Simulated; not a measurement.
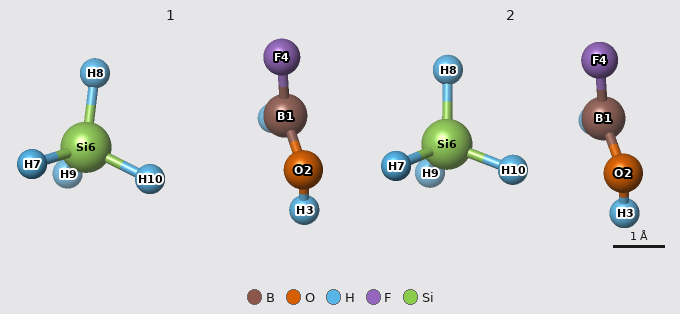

Two geometries of BSiH6OF, drawn at one scale. One is the start of a relaxation, the other its converged end. A ball-and-stick model, seen face on.

Level of theory: RKS PBE0/6-31G* in the program. Set-up: no spin polarisation; force threshold 0.03 eV/Å; at most 50 steps.

Which one is relaxed?

Answer. Structure 1 is the relaxed one. The run was meant to prepare an end point of a later path (reaction) calculation, from a guessed geometry; whether the relaxed structure still is that end point isn't judged here. The largest move after the best rigid fit is that of an H atom, 0.49 Å. Largest moves by element: H 0.49 Å, F 0.45 Å, B 0.44 Å, Si 0.42 Å, O 0.41 Å. Among the contacts that change: B–O 1.378 → 1.350 Å, H–Si 1.471 → 1.489 Å. After 6 geometry steps the energy has fallen by 5.07 kcal/mol. The largest force component goes from 0.94 to 0.028 eV/Å. The run took 26 s on 1 thread of Arm Neoverse V2, on a shared host, peak memory 0.17 GiB.
